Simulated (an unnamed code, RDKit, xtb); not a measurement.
# C3H7FN2Si2: ranking a sample of isomers, part 2 of 2

A sample of isomers of C3H7FN2Si2 is drawn. Aim: find which of them has the lowest free energy at 298.15 K, then its properties. The sample is small against all isomers, and the most stable one of this formula need not be in it.

xtb, the unnamed code and PySCF; isolated molecules. The steps go on from the part before.

## (10) c592a at MP2/def2-TZVPP

Input file input.yaml:

```yaml
crystal:
  periodic: [false, false, false]
  atoms:
    - {symbol: C, position_ang: [-2.181623, -0.016615, -1.725818]}
    - {symbol: C, position_ang: [1.112721, 0.721737, 0.961222]}
    - {symbol: C, position_ang: [-0.399375, 0.619986, 0.728104]}
    - {symbol: F, position_ang: [-0.797788, -0.710735, 0.953686]}
    - {symbol: N, position_ang: [-3.116150, -0.616551, -2.105828]}
    - {symbol: N, position_ang: [0.795867, 0.312106, -1.759596]}
    - {symbol: Si, position_ang: [-0.698108, 0.957146, -1.145319]}
    - {symbol: Si, position_ang: [1.986680, -0.105329, -0.521226]}
    - {symbol: H, position_ang: [-0.984728, 2.387650, -1.505040]}
    - {symbol: H, position_ang: [0.952262, 0.137940, -2.755101]}
    - {symbol: H, position_ang: [2.182303, -1.587465, -0.353909]}
    - {symbol: H, position_ang: [3.330373, 0.510159, -0.808554]}
    - {symbol: H, position_ang: [1.375581, 0.277011, 1.943732]}
    - {symbol: H, position_ang: [1.415639, 1.791014, 0.990775]}
    - {symbol: H, position_ang: [-0.977988, 1.270049, 1.421112]}
basis:
  gaussian:
    orbitals: def2-TZVPP
correlation:
  method: mp2
  frozen_orbitals: {H: 0, "N": 1, F: 1, Si: 5, C: 1}
```

Started as:

```bash
$ dft run input.yaml --threads 4 --pin off --max-ram 7830MiB --events-out events.jsonl --progress --plain --runs-dir runs
```

The program printed:

```text
Warning: RAYON_NUM_THREADS=4 ignored (pool sized by the plan → 4); use --threads N
Functional definition: HF
  name "HF"
  exchange = exact_x
  correlation = 0
2203 factors; integrals over basis functions are off by at most 1.1e-3 eV
mean field evaluation 1: about -24594.5472 eV, gradient 5.2e1 eV
mean field evaluation 2: about -24595.0286 eV, gradient 5.2e1 eV
mean field evaluation 4: about -24601.5037 eV, gradient 7.6e0 eV
mean field evaluation 8: about -24601.6880 eV, gradient 5.5e-1 eV
mean field evaluation 16: about -24601.6892 eV, gradient 2.6e-6 eV
mean field -24601.68920358 eV, -904.0954026078 hartree, gradient 2.6e-6 eV, S^2 0.000000; 0 other end points of the search recorded, 0 dependent functions left out
16 core orbitals not correlated: weight in the atoms' cores, before any rotation towards them, 1.000 or more for the frozen orbitals, at most 0.000 for the correlated occupied ones
reference -24601.68920358 eV, -904.0954026078 hartree; 22, 22 occupied and 330, 330 virtual orbitals, 2203 factors
second order -37.06969607 eV of doubles, -0.00000000 eV of singles
Total energy: -24638.75889966 eV, -905.4576888118 hartree
```

It took 13 s on 4 threads of Arm Neoverse V1, shared host; peak memory 1.5 GiB.

## (11) c440a at CCSD(T)/def2-SVP

Input file input.yaml:

```yaml
crystal:
  periodic: [false, false, false]
  atoms:
    - {symbol: C, position_ang: [-1.829081, 0.744186, -1.582032]}
    - {symbol: C, position_ang: [-0.613390, 0.922031, -0.803864]}
    - {symbol: C, position_ang: [-0.579886, 0.103089, 0.509184]}
    - {symbol: F, position_ang: [-0.808750, -1.244968, 0.194164]}
    - {symbol: N, position_ang: [-2.794704, 0.584266, -2.227833]}
    - {symbol: "N", position_ang: [2.042326, 0.281355, -0.355746]}
    - {symbol: Si, position_ang: [1.011164, 0.481509, -1.761662]}
    - {symbol: Si, position_ang: [1.220937, 0.225308, 1.194419]}
    - {symbol: H, position_ang: [-0.516040, 2.000573, -0.541889]}
    - {symbol: H, position_ang: [1.429404, 1.625794, -2.642668]}
    - {symbol: H, position_ang: [0.843100, -0.747723, -2.607291]}
    - {symbol: H, position_ang: [3.054643, 0.165365, -0.442675]}
    - {symbol: H, position_ang: [1.564349, -0.978878, 2.023346]}
    - {symbol: H, position_ang: [1.412342, 1.464565, 2.033802]}
    - {symbol: H, position_ang: [-1.384052, 0.431999, 1.204083]}
basis:
  gaussian:
    orbitals: def2-SVP
correlation:
  method: ccsd_t
  frozen_orbitals: {H: 0, "N": 1, F: 1, Si: 5, C: 1}
```

Started as:

```bash
$ dft run input.yaml --threads 4 --pin off --max-ram 7830MiB --events-out events.jsonl --progress --plain --runs-dir runs
```

The program printed, shortened:

```text
Warning: RAYON_NUM_THREADS=4 ignored (pool sized by the plan → 4); use --threads N
[... 2 set-up lines as earlier in the session ...]
[...]
1545 factors; integrals over basis functions are off by at most 1.2e-3 eV
[...]
mean field -24584.94412994 eV, -903.4800325017 hartree, gradient 2.0e-6 eV, S^2 0.000000; 0 other end points of the search recorded, 0 dependent functions left out
16 core orbitals not correlated: weight in the atoms' cores, before any rotation towards them, 1.000 or more for the frozen orbitals, at most 0.000 for the correlated occupied ones
reference -24584.94412994 eV, -903.4800325017 hartree; 22, 22 occupied and 117, 117 virtual orbitals, 1545 factors
second order -29.66025235 eV of doubles, -0.00000000 eV of singles
cycle   1  -30.15538600 eV  change   -5.0e-1 eV  update   1.4e-1
[...]
cycle   9  -31.27440738 eV  change   -2.0e-5 eV  update   2.2e-5
perturbative correction -1.05124948 eV, -0.0386327057 hartree
Total energy: -24617.26978680 eV, -904.6679784801 hartree
```

Wall time 41 s (4 threads of Arm Neoverse V1, shared host); peak memory 1.5 GiB.

## (12) Free energies and the winner

Energies in kcal/mol from c592a; G adds the thermal terms to the CCSD(T)/def2-SVP + MP2/def2-TZVPP - MP2/def2-SVP energy. The columns left of the relaxed level are at the tight-binding geometries.

```
label                           SMILES     spin  GFN2-xTB  HF/STO-3G  r2SCAN-D4/def2-SVP  PBE-D3(BJ)/def2-SVP  HF/def2-SVP  MP2/def2-SVP  CCSD(T)/def2-SVP + MP2/def2-TZVPP - MP2/def2-SVP     G  share at equilibrium     T1
c592a      N#C[Si@@H]1N[SiH2]C[C@@H]1F  singlet       0.0        0.0                 0.0                  0.0          0.0           0.0                                               0.0   0.0               100.0 %  0.013
c440a  N#C[C@@H]1[SiH2]N[SiH2][C@@H]1F  singlet     -13.1       19.6                11.4                  9.9         11.5          10.9                                              13.2  12.3               < 0.1 %  0.013
c163a      N#C[C@@]1(F)C[SiH2]N[SiH2]1  singlet     -11.4       19.5                12.1                 10.4         13.7          11.6                                              13.8  12.6               < 0.1 %  0.013
```

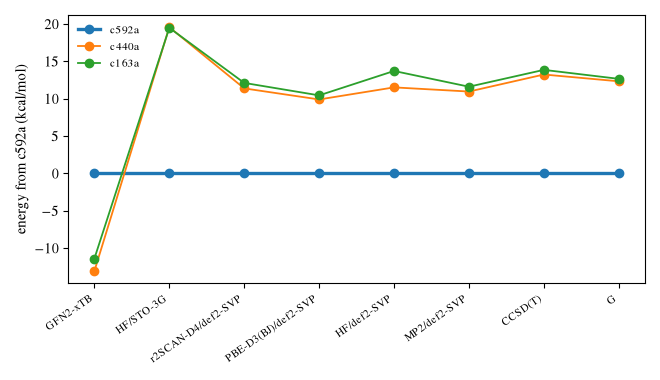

The finalists at each level, measured from c592a.

Lowest found: c592a, `N#C[Si@@H]1N[SiH2]C[C@@H]1F`, a singlet. Bond lengths: C2–C3 1.533 Å, C3–F4 1.407 Å, C1–N5 1.174 Å, C1–Si7 1.867 Å, C3–Si7 1.927 Å, N6–Si7 1.739 Å, C2–Si8 1.909 Å, N6–Si8 1.768 Å, Si7–H9 1.503 Å, N6–H10 1.023 Å, Si8–H11 1.504 Å, Si8–H12 1.506 Å, C2–H13 1.110 Å, C2–H14 1.112 Å, C3–H15 1.112 Å. Some angles: C2–C3–F4 108.5°, C2–C3–Si7 106.8°, F4–C3–Si7 106.1°, C3–C2–Si8 107.7°, N5–C1–Si7 179.0°, C1–Si7–C3 109.5°, C1–Si7–N6 112.3°, C3–Si7–N6 98.4°, Si7–N6–Si8 114.8°, C2–Si8–N6 97.7°.

```xyz
15

C    -2.1816   -0.0166   -1.7258
C     1.1127    0.7217    0.9612
C    -0.3994    0.6200    0.7281
F    -0.7978   -0.7107    0.9537
N    -3.1162   -0.6166   -2.1058
N     0.7959    0.3121   -1.7596
Si   -0.6981    0.9571   -1.1453
Si    1.9867   -0.1053   -0.5212
H    -0.9847    2.3876   -1.5050
H     0.9523    0.1379   -2.7551
H     2.1823   -1.5875   -0.3539
H     3.3304    0.5102   -0.8086
H     1.3756    0.2770    1.9437
H     1.4156    1.7910    0.9908
H    -0.9780    1.2700    1.4211
```

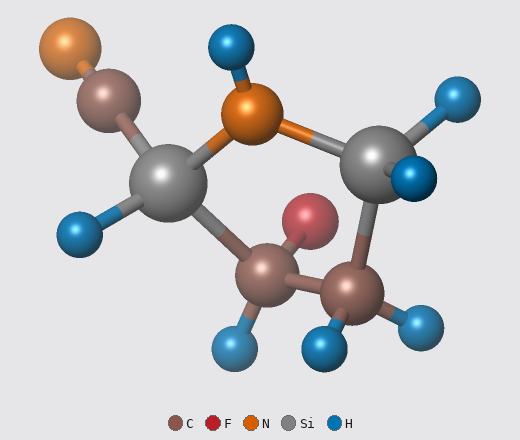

The lowest structure found, seen from a chosen angle (carbon brown, fluorine red, nitrogen orange, silicon grey, hydrogen blue).

## (13) Results

What follows sums up all 2 parts.

| quantity | value |
| --- | --- |
| lowest structure found | N#C[Si@@H]1N[SiH2]C[C@@H]1F, singlet |
| next finalist | N#C[C@@H]1[SiH2]N[SiH2][C@@H]1F, singlet, 12.3 kcal/mol higher in G |
| share at equilibrium, among the finalists | 100.0 % |
| funnel | 10 starts, 10 minima at GFN2-xTB, 9 screening runs, 3 relaxed, 3 ranked |

In words: `N#C[Si@@H]1N[SiH2]C[C@@H]1F` comes out lowest. The margin of 12.3 kcal/mol over the next finalist is beyond the usual error of the last level; it says nothing of structures that weren't ranked. HF/STO-3G, r2SCAN-D4/def2-SVP, PBE-D3(BJ)/def2-SVP, HF/def2-SVP and MP2/def2-SVP already put its bonding pattern lowest among the structures in one piece; GFN2-xTB favours the singlet Fc1cc([SiH3])n([SiH3])n1 (c514a, not a finalist). The search is not exhaustive (a finite list of starts, one conformer a finalist), so a lower isomer can't be ruled out. Patterns outside the rules of the enumeration were met only by chance.
